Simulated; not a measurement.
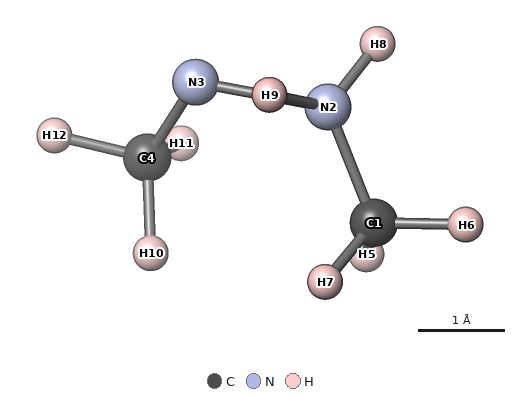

**Figure 1.** The structure as given in the input (ball-and-stick view, seen at a tilt; atoms are numbered from 1 in the order of the input). Bond lengths as drawn: C–H 1.11 to 1.13 Å, C–N 1.44 to 1.46 Å, H–N 1.03 to 1.12 Å and N–N 1.58 Å.

Run report: C2H8N2, molecular dynamics (part 1 of 4)

C2H8N2, computed with RKS PBE/def2-SVP.

It belongs to a series of runs on one base structure; here: dynamics from the highest image of the converged band. Figures and captions count atoms from 1; the log counts them from 0 in places.

**The input**
```yaml
crystal:
  periodic: [false, false, false]
  atoms:
    - { symbol: C, position_ang: [-1.028815, 0.95507, -0.22859] }
    - { symbol: "N", position_ang: [-0.735939, -0.020506, 0.816074] }
    - { symbol: "N", position_ang: [0.696441, -0.67954, 0.927947] }
    - { symbol: C, position_ang: [1.298633, -0.820427, -0.367181] }
    - { symbol: H, position_ang: [-0.990719, 0.509178, -1.244484] }
    - { symbol: H, position_ang: [-2.035442, 1.392085, -0.065734] }
    - { symbol: H, position_ang: [-0.276258, 1.767148, -0.178645] }
    - { symbol: H, position_ang: [-1.482731, -0.723276, 0.953518] }
    - { symbol: H, position_ang: [0.000172, 0.319359, 1.591649] }
    - { symbol: H, position_ang: [1.481937, 0.105109, -0.984731] }
    - { symbol: H, position_ang: [0.768842, -1.549317, -1.045167] }
    - { symbol: H, position_ang: [2.303868, -1.254891, -0.174666] }
basis:
  gaussian: { orbitals: def2-SVP }
hamiltonian:
  xc: pbe
md:
  timestep: 0.5
  n_steps: 200
  ensemble: nve
  temperature: 100.0
  initial_velocities: maxwell_boltzmann
  seed: 4498
```

Command:
```bash
dft run input.yaml --threads 2 --pin off --max-ram 3072MiB --backend cpu --events-out ev --progress --plain --runs-dir out
```

**What the program printed**
```
Engine: dft, x86_64-unknown-linux-gnu
Functional definition: PBE
  parameter kappa = 0.804
  parameter beta = 0.06672455060314922
  exchange = pbe_x(kappa = kappa, mu = beta*pi^2/3)
  correlation = pbe_c(beta = beta)
1124 factors; their error is unknown
mean field evaluation 1: about -5159.8171 eV, gradient 6.3e1 eV
mean field evaluation 2: about -5123.9233 eV, gradient 1.2e2 eV
mean field evaluation 4: about -5169.7452 eV, gradient 9.0e0 eV
mean field evaluation 8: about -5169.9230 eV, gradient 2.7e-1 eV
mean field evaluation 16: about -5169.8569 eV, gradient 1.0e-3 eV
mean field -5169.85694401 eV, -189.9887384376 hartree, gradient 2.1e-5 eV, S^2 0.000000; 0 other end points of the search recorded, 0 dependent functions left out
the calculation of the forces begins
reference -5169.85697556 eV, -189.9887395967 hartree; 17, 17 occupied and 79, 79 virtual orbitals, 1124 factors
md step     0: t =     0.00 fs  T =   100.0 K  F+E_penalty+E_count = -5169.85694401 eV  E_kin = 0.129260 eV  conserved = -5169.72768402 eV  (31 SCF iters)
these checks for a lower state are left out or cut short: starts, cluster_reference, orbital_swaps, neighbouring_geometries, increment
1124 factors; their error is unknown
mean field -5169.85318281 eV, -189.9886002160 hartree, gradient 1.5e-5 eV, S^2 0.000000; 0 other end points of the search recorded, 0 dependent functions left out
the calculation of the forces begins
reference -5169.85321437 eV, -189.9886013759 hartree; 17, 17 occupied and 79, 79 virtual orbitals, 1124 factors
md step     1: t =     0.50 fs  T =    97.1 K  F+E_penalty+E_count = -5169.85318281 eV  E_kin = 0.125548 eV  conserved = -5169.72763436 eV  (33 SCF iters)
[... from here on the SCF iterations and repeated set-up lines of each step are left out, up to the last step ...]
md step     2: t =     1.00 fs  T =    89.2 K  F+E_penalty+E_count = -5169.84275391 eV  E_kin = 0.115273 eV  conserved = -5169.72748116 eV  (33 SCF iters)
md step     3: t =     1.50 fs  T =    78.0 K  F+E_penalty+E_count = -5169.82811304 eV  E_kin = 0.100845 eV  conserved = -5169.72726823 eV  (33 SCF iters)
md step     4: t =     2.00 fs  T =    66.2 K  F+E_penalty+E_count = -5169.81265028 eV  E_kin = 0.085595 eV  conserved = -5169.72705546 eV  (32 SCF iters)
md step     5: t =     2.50 fs  T =    56.3 K  F+E_penalty+E_count = -5169.79973777 eV  E_kin = 0.072834 eV  conserved = -5169.72690354 eV  (33 SCF iters)
md step     6: t =     3.00 fs  T =    50.2 K  F+E_penalty+E_count = -5169.79177609 eV  E_kin = 0.064921 eV  conserved = -5169.72685549 eV  (32 SCF iters)
md step     7: t =     3.50 fs  T =    48.4 K  F+E_penalty+E_count = -5169.78952592 eV  E_kin = 0.062604 eV  conserved = -5169.72692164 eV  (32 SCF iters)
md step     8: t =     4.00 fs  T =    50.2 K  F+E_penalty+E_count = -5169.79195669 eV  E_kin = 0.064883 eV  conserved = -5169.72707407 eV  (32 SCF iters)
md step     9: t =     4.50 fs  T =    53.7 K  F+E_penalty+E_count = -5169.79669359 eV  E_kin = 0.069440 eV  conserved = -5169.72725389 eV  (32 SCF iters)
md step    10: t =     5.00 fs  T =    56.9 K  F+E_penalty+E_count = -5169.80093836 eV  E_kin = 0.073546 eV  conserved = -5169.72739191 eV  (33 SCF iters)
md step    11: t =     5.50 fs  T =    58.1 K  F+E_penalty+E_count = -5169.80255160 eV  E_kin = 0.075119 eV  conserved = -5169.72743286 eV  (32 SCF iters)
md step    12: t =     6.00 fs  T =    56.9 K  F+E_penalty+E_count = -5169.80091150 eV  E_kin = 0.073555 eV  conserved = -5169.72735681 eV  (33 SCF iters)
md step    13: t =     6.50 fs  T =    54.2 K  F+E_penalty+E_count = -5169.79721996 eV  E_kin = 0.070032 eV  conserved = -5169.72718821 eV  (33 SCF iters)
md step    14: t =     7.00 fs  T =    51.9 K  F+E_penalty+E_count = -5169.79412017 eV  E_kin = 0.067133 eV  conserved = -5169.72698731 eV  (33 SCF iters)
md step    15: t =     7.50 fs  T =    52.6 K  F+E_penalty+E_count = -5169.79476405 eV  E_kin = 0.067939 eV  conserved = -5169.72682480 eV  (33 SCF iters)
md step    16: t =     8.00 fs  T =    58.0 K  F+E_penalty+E_count = -5169.80171722 eV  E_kin = 0.074965 eV  conserved = -5169.72675220 eV  (32 SCF iters)
md step    17: t =     8.50 fs  T =    69.1 K  F+E_penalty+E_count = -5169.81615763 eV  E_kin = 0.089375 eV  conserved = -5169.72678294 eV  (33 SCF iters)
md step    18: t =     9.00 fs  T =    85.7 K  F+E_penalty+E_count = -5169.83765065 eV  E_kin = 0.110755 eV  conserved = -5169.72689554 eV  (33 SCF iters)
md step    19: t =     9.50 fs  T =   106.3 K  F+E_penalty+E_count = -5169.86446822 eV  E_kin = 0.137417 eV  conserved = -5169.72705137 eV  (51 SCF iters)
md step    20: t =    10.00 fs  T =   129.2 K  F+E_penalty+E_count = -5169.89419453 eV  E_kin = 0.166982 eV  conserved = -5169.72721209 eV  (32 SCF iters)
md step    21: t =    10.50 fs  T =   152.4 K  F+E_penalty+E_count = -5169.92435121 eV  E_kin = 0.197005 eV  conserved = -5169.72734655 eV  (31 SCF iters)
md step    22: t =    11.00 fs  T =   174.4 K  F+E_penalty+E_count = -5169.95292115 eV  E_kin = 0.225493 eV  conserved = -5169.72742798 eV  (30 SCF iters)
md step    23: t =    11.50 fs  T =   194.5 K  F+E_penalty+E_count = -5169.97878769 eV  E_kin = 0.251356 eV  conserved = -5169.72743124 eV  (30 SCF iters)
md step    24: t =    12.00 fs  T =   212.6 K  F+E_penalty+E_count = -5170.00210724 eV  E_kin = 0.274766 eV  conserved = -5169.72734144 eV  (30 SCF iters)
md step    25: t =    12.50 fs  T =   230.0 K  F+E_penalty+E_count = -5170.02447750 eV  E_kin = 0.297301 eV  conserved = -5169.72717625 eV  (30 SCF iters)
md step    26: t =    13.00 fs  T =   248.8 K  F+E_penalty+E_count = -5170.04858843 eV  E_kin = 0.321582 eV  conserved = -5169.72700649 eV  (31 SCF iters)
md step    27: t =    13.50 fs  T =   270.9 K  F+E_penalty+E_count = -5170.07710940 eV  E_kin = 0.350167 eV  conserved = -5169.72694235 eV  (30 SCF iters)
md step    28: t =    14.00 fs  T =   297.1 K  F+E_penalty+E_count = -5170.11106952 eV  E_kin = 0.383998 eV  conserved = -5169.72707140 eV  (31 SCF iters)
md step    29: t =    14.50 fs  T =   325.9 K  F+E_penalty+E_count = -5170.14865068 eV  E_kin = 0.421266 eV  conserved = -5169.72738437 eV  (31 SCF iters)
md step    30: t =    15.00 fs  T =   354.1 K  F+E_penalty+E_count = -5170.18540910 eV  E_kin = 0.457646 eV  conserved = -5169.72776298 eV  (30 SCF iters)
md step    31: t =    15.50 fs  T =   377.5 K  F+E_penalty+E_count = -5170.21605454 eV  E_kin = 0.488004 eV  conserved = -5169.72805070 eV  (30 SCF iters)
md step    32: t =    16.00 fs  T =   393.5 K  F+E_penalty+E_count = -5170.23675107 eV  E_kin = 0.508603 eV  conserved = -5169.72814779 eV  (30 SCF iters)
md step    33: t =    16.50 fs  T =   401.1 K  F+E_penalty+E_count = -5170.24657104 eV  E_kin = 0.518515 eV  conserved = -5169.72805644 eV  (30 SCF iters)
md step    34: t =    17.00 fs  T =   402.0 K  F+E_penalty+E_count = -5170.24744506 eV  E_kin = 0.519588 eV  conserved = -5169.72785673 eV  (31 SCF iters)
md step    35: t =    17.50 fs  T =   398.6 K  F+E_penalty+E_count = -5170.24294257 eV  E_kin = 0.515293 eV  conserved = -5169.72764939 eV  (30 SCF iters)
md step    36: t =    18.00 fs  T =   393.9 K  F+E_penalty+E_count = -5170.23672331 eV  E_kin = 0.509216 eV  conserved = -5169.72750714 eV  (31 SCF iters)
md step    37: t =    18.50 fs  T =   389.9 K  F+E_penalty+E_count = -5170.23139046 eV  E_kin = 0.503934 eV  conserved = -5169.72745694 eV  (31 SCF iters)
md step    38: t =    19.00 fs  T =   387.2 K  F+E_penalty+E_count = -5170.22803868 eV  E_kin = 0.500551 eV  conserved = -5169.72748778 eV  (31 SCF iters)
md step    39: t =    19.50 fs  T =   385.9 K  F+E_penalty+E_count = -5170.22638252 eV  E_kin = 0.498810 eV  conserved = -5169.72757291 eV  (30 SCF iters)
md step    40: t =    20.00 fs  T =   384.9 K  F+E_penalty+E_count = -5170.22515917 eV  E_kin = 0.497474 eV  conserved = -5169.72768519 eV  (30 SCF iters)
md step    41: t =    20.50 fs  T =   382.8 K  F+E_penalty+E_count = -5170.22256598 eV  E_kin = 0.494764 eV  conserved = -5169.72780221 eV  (31 SCF iters)
md step    42: t =    21.00 fs  T =   378.1 K  F+E_penalty+E_count = -5170.21664556 eV  E_kin = 0.488742 eV  conserved = -5169.72790355 eV  (31 SCF iters)
md step    43: t =    21.50 fs  T =   369.6 K  F+E_penalty+E_count = -5170.20565182 eV  E_kin = 0.477686 eV  conserved = -5169.72796570 eV  (31 SCF iters)
md step    44: t =    22.00 fs  T =   356.3 K  F+E_penalty+E_count = -5170.18846112 eV  E_kin = 0.460501 eV  conserved = -5169.72796055 eV  (31 SCF iters)
md step    45: t =    22.50 fs  T =   338.2 K  F+E_penalty+E_count = -5170.16503938 eV  E_kin = 0.437178 eV  conserved = -5169.72786170 eV  (30 SCF iters)
md step    46: t =    23.00 fs  T =   316.6 K  F+E_penalty+E_count = -5170.13686228 eV  E_kin = 0.409204 eV  conserved = -5169.72765815 eV  (30 SCF iters)
md step    47: t =    23.50 fs  T =   293.7 K  F+E_penalty+E_count = -5170.10706414 eV  E_kin = 0.379689 eV  conserved = -5169.72737502 eV  (31 SCF iters)
md step    48: t =    24.00 fs  T =   273.1 K  F+E_penalty+E_count = -5170.08002593 eV  E_kin = 0.352945 eV  conserved = -5169.72708137 eV  (30 SCF iters)
md step    49: t =    24.50 fs  T =   257.9 K  F+E_penalty+E_count = -5170.06027599 eV  E_kin = 0.333400 eV  conserved = -5169.72687623 eV  (31 SCF iters)
md step    50: t =    25.00 fs  T =   250.7 K  F+E_penalty+E_count = -5170.05095669 eV  E_kin = 0.324113 eV  conserved = -5169.72684328 eV  (30 SCF iters)
md step    51: t =    25.50 fs  T =   251.9 K  F+E_penalty+E_count = -5170.05254626 eV  E_kin = 0.325546 eV  conserved = -5169.72699984 eV  (31 SCF iters)
md step    52: t =    26.00 fs  T =   259.4 K  F+E_penalty+E_count = -5170.06258814 eV  E_kin = 0.335306 eV  conserved = -5169.72728197 eV  (31 SCF iters)
md step    53: t =    26.50 fs  T =   270.1 K  F+E_penalty+E_count = -5170.07666428 eV  E_kin = 0.349088 eV  conserved = -5169.72757627 eV  (50 SCF iters)
md step    54: t =    27.00 fs  T =   280.3 K  F+E_penalty+E_count = -5170.09012910 eV  E_kin = 0.362351 eV  conserved = -5169.72777833 eV  (31 SCF iters)
md step    55: t =    27.50 fs  T =   287.7 K  F+E_penalty+E_count = -5170.09974574 eV  E_kin = 0.371913 eV  conserved = -5169.72783276 eV  (31 SCF iters)
md step    56: t =    28.00 fs  T =   291.5 K  F+E_penalty+E_count = -5170.10458700 eV  E_kin = 0.376845 eV  conserved = -5169.72774195 eV  (31 SCF iters)
md step    57: t =    28.50 fs  T =   292.8 K  F+E_penalty+E_count = -5170.10603703 eV  E_kin = 0.378486 eV  conserved = -5169.72755144 eV  (31 SCF iters)
md step    58: t =    29.00 fs  T =   293.8 K  F+E_penalty+E_count = -5170.10709273 eV  E_kin = 0.379763 eV  conserved = -5169.72732944 eV  (31 SCF iters)
md step    59: t =    29.50 fs  T =   297.2 K  F+E_penalty+E_count = -5170.11128825 eV  E_kin = 0.384142 eV  conserved = -5169.72714664 eV  (32 SCF iters)
md step    60: t =    30.00 fs  T =   305.2 K  F+E_penalty+E_count = -5170.12156650 eV  E_kin = 0.394508 eV  conserved = -5169.72705858 eV  (32 SCF iters)
md step    61: t =    30.50 fs  T =   319.0 K  F+E_penalty+E_count = -5170.13938583 eV  E_kin = 0.412294 eV  conserved = -5169.72709197 eV  (31 SCF iters)
md step    62: t =    31.00 fs  T =   338.1 K  F+E_penalty+E_count = -5170.16428264 eV  E_kin = 0.437045 eV  conserved = -5169.72723795 eV  (31 SCF iters)
md step    63: t =    31.50 fs  T =   360.9 K  F+E_penalty+E_count = -5170.19398786 eV  E_kin = 0.466530 eV  conserved = -5169.72745777 eV  (31 SCF iters)
md step    64: t =    32.00 fs  T =   384.8 K  F+E_penalty+E_count = -5170.22502654 eV  E_kin = 0.497332 eV  conserved = -5169.72769484 eV  (31 SCF iters)
md step    65: t =    32.50 fs  T =   406.7 K  F+E_penalty+E_count = -5170.25361044 eV  E_kin = 0.525721 eV  conserved = -5169.72788975 eV  (31 SCF iters)
md step    66: t =    33.00 fs  T =   424.4 K  F+E_penalty+E_count = -5170.27658682 eV  E_kin = 0.548593 eV  conserved = -5169.72799374 eV  (31 SCF iters)
md step    67: t =    33.50 fs  T =   436.5 K  F+E_penalty+E_count = -5170.29222015 eV  E_kin = 0.564238 eV  conserved = -5169.72798166 eV  (30 SCF iters)
md step    68: t =    34.00 fs  T =   443.1 K  F+E_penalty+E_count = -5170.30059602 eV  E_kin = 0.572732 eV  conserved = -5169.72786372 eV  (31 SCF iters)
md step    69: t =    34.50 fs  T =   445.4 K  F+E_penalty+E_count = -5170.30346523 eV  E_kin = 0.575775 eV  conserved = -5169.72768982 eV  (32 SCF iters)
md step    70: t =    35.00 fs  T =   445.6 K  F+E_penalty+E_count = -5170.30347428 eV  E_kin = 0.575939 eV  conserved = -5169.72753558 eV  (32 SCF iters)
md step    71: t =    35.50 fs  T =   445.3 K  F+E_penalty+E_count = -5170.30300641 eV  E_kin = 0.575538 eV  conserved = -5169.72746813 eV  (31 SCF iters)
md step    72: t =    36.00 fs  T =   445.3 K  F+E_penalty+E_count = -5170.30315289 eV  E_kin = 0.575644 eV  conserved = -5169.72750887 eV  (31 SCF iters)
md step    73: t =    36.50 fs  T =   445.4 K  F+E_penalty+E_count = -5170.30336911 eV  E_kin = 0.575748 eV  conserved = -5169.72762075 eV  (32 SCF iters)
md step    74: t =    37.00 fs  T =   444.3 K  F+E_penalty+E_count = -5170.30200454 eV  E_kin = 0.574271 eV  conserved = -5169.72773320 eV  (31 SCF iters)
md step    75: t =    37.50 fs  T =   440.6 K  F+E_penalty+E_count = -5170.29736204 eV  E_kin = 0.569581 eV  conserved = -5169.72778112 eV  (32 SCF iters)
md step    76: t =    38.00 fs  T =   434.0 K  F+E_penalty+E_count = -5170.28869021 eV  E_kin = 0.560954 eV  conserved = -5169.72773639 eV  (31 SCF iters)
md step    77: t =    38.50 fs  T =   424.8 K  F+E_penalty+E_count = -5170.27664942 eV  E_kin = 0.549039 eV  conserved = -5169.72761032 eV  (31 SCF iters)
md step    78: t =    39.00 fs  T =   414.5 K  F+E_penalty+E_count = -5170.26316683 eV  E_kin = 0.535725 eV  conserved = -5169.72744193 eV  (31 SCF iters)
md step    79: t =    39.50 fs  T =   405.1 K  F+E_penalty+E_count = -5170.25085566 eV  E_kin = 0.523578 eV  conserved = -5169.72727813 eV  (31 SCF iters)
md step    80: t =    40.00 fs  T =   398.5 K  F+E_penalty+E_count = -5170.24227654 eV  E_kin = 0.515114 eV  conserved = -5169.72716213 eV  (32 SCF iters)
md step    81: t =    40.50 fs  T =   396.2 K  F+E_penalty+E_count = -5170.23926282 eV  E_kin = 0.512142 eV  conserved = -5169.72712094 eV  (32 SCF iters)
md step    82: t =    41.00 fs  T =   398.7 K  F+E_penalty+E_count = -5170.24248266 eV  E_kin = 0.515322 eV  conserved = -5169.72716079 eV  (31 SCF iters)
md step    83: t =    41.50 fs  T =   405.4 K  F+E_penalty+E_count = -5170.25133153 eV  E_kin = 0.524066 eV  conserved = -5169.72726518 eV  (32 SCF iters)
md step    84: t =    42.00 fs  T =   415.3 K  F+E_penalty+E_count = -5170.26418570 eV  E_kin = 0.536787 eV  conserved = -5169.72739826 eV  (32 SCF iters)
md step    85: t =    42.50 fs  T =   426.6 K  F+E_penalty+E_count = -5170.27895887 eV  E_kin = 0.551444 eV  conserved = -5169.72751449 eV  (51 SCF iters)
md step    86: t =    43.00 fs  T =   438.1 K  F+E_penalty+E_count = -5170.29380461 eV  E_kin = 0.566230 eV  conserved = -5169.72757416 eV  (33 SCF iters)
md step    87: t =    43.50 fs  T =   448.8 K  F+E_penalty+E_count = -5170.30772612 eV  E_kin = 0.580166 eV  conserved = -5169.72755995 eV  (31 SCF iters)
md step    88: t =    44.00 fs  T =   459.0 K  F+E_penalty+E_count = -5170.32084326 eV  E_kin = 0.593356 eV  conserved = -5169.72748702 eV  (32 SCF iters)
md step    89: t =    44.50 fs  T =   469.4 K  F+E_penalty+E_count = -5170.33416905 eV  E_kin = 0.606770 eV  conserved = -5169.72739918 eV  (31 SCF iters)
md step    90: t =    45.00 fs  T =   480.9 K  F+E_penalty+E_count = -5170.34896241 eV  E_kin = 0.621613 eV  conserved = -5169.72734921 eV  (31 SCF iters)
md step    91: t =    45.50 fs  T =   494.0 K  F+E_penalty+E_count = -5170.36595482 eV  E_kin = 0.638584 eV  conserved = -5169.72737127 eV  (31 SCF iters)
md step    92: t =    46.00 fs  T =   508.6 K  F+E_penalty+E_count = -5170.38484302 eV  E_kin = 0.657378 eV  conserved = -5169.72746518 eV  (31 SCF iters)
md step    93: t =    46.50 fs  T =   523.5 K  F+E_penalty+E_count = -5170.40428727 eV  E_kin = 0.676688 eV  conserved = -5169.72759928 eV  (31 SCF iters)
md step    94: t =    47.00 fs  T =   537.4 K  F+E_penalty+E_count = -5170.42236977 eV  E_kin = 0.694639 eV  conserved = -5169.72773043 eV  (31 SCF iters)
md step    95: t =    47.50 fs  T =   548.8 K  F+E_penalty+E_count = -5170.43723399 eV  E_kin = 0.709410 eV  conserved = -5169.72782378 eV  (31 SCF iters)
md step    96: t =    48.00 fs  T =   556.8 K  F+E_penalty+E_count = -5170.44760488 eV  E_kin = 0.719741 eV  conserved = -5169.72786406 eV  (30 SCF iters)
md step    97: t =    48.50 fs  T =   561.0 K  F+E_penalty+E_count = -5170.45302149 eV  E_kin = 0.725166 eV  conserved = -5169.72785532 eV  (31 SCF iters)
md step    98: t =    49.00 fs  T =   561.6 K  F+E_penalty+E_count = -5170.45377987 eV  E_kin = 0.725966 eV  conserved = -5169.72781353 eV  (30 SCF iters)
md step    99: t =    49.50 fs  T =   559.3 K  F+E_penalty+E_count = -5170.45068591 eV  E_kin = 0.722927 eV  conserved = -5169.72775855 eV  (30 SCF iters)
md step   100: t =    50.00 fs  T =   554.7 K  F+E_penalty+E_count = -5170.44473776 eV  E_kin = 0.717028 eV  conserved = -5169.72770996 eV  (30 SCF iters)
md step   101: t =    50.50 fs  T =   548.6 K  F+E_penalty+E_count = -5170.43682819 eV  E_kin = 0.709148 eV  conserved = -5169.72767983 eV  (30 SCF iters)
md step   102: t =    51.00 fs  T =   541.5 K  F+E_penalty+E_count = -5170.42755055 eV  E_kin = 0.699880 eV  conserved = -5169.72767074 eV  (31 SCF iters)
md step   103: t =    51.50 fs  T =   533.4 K  F+E_penalty+E_count = -5170.41716128 eV  E_kin = 0.689489 eV  conserved = -5169.72767267 eV  (30 SCF iters)
md step   104: t =    52.00 fs  T =   524.6 K  F+E_penalty+E_count = -5170.40573709 eV  E_kin = 0.678072 eV  conserved = -5169.72766491 eV  (31 SCF iters)
md step   105: t =    52.50 fs  T =   515.1 K  F+E_penalty+E_count = -5170.39349275 eV  E_kin = 0.665868 eV  conserved = -5169.72762453 eV  (30 SCF iters)
md step   106: t =    53.00 fs  T =   505.6 K  F+E_penalty+E_count = -5170.38111539 eV  E_kin = 0.653574 eV  conserved = -5169.72754189 eV  (31 SCF iters)
md step   107: t =    53.50 fs  T =   497.0 K  F+E_penalty+E_count = -5170.36987690 eV  E_kin = 0.642440 eV  conserved = -5169.72743711 eV  (30 SCF iters)
```

Run time: the PBE/def2-SVP dynamics run behind this (12 atoms in its input) took 7.9 min of wall time on 2 threads of Intel Xeon Platinum 8259CL (Skylake/Cascade Lake), with a peak memory of 0.2 GiB. The host was shared, and the program was a development build.
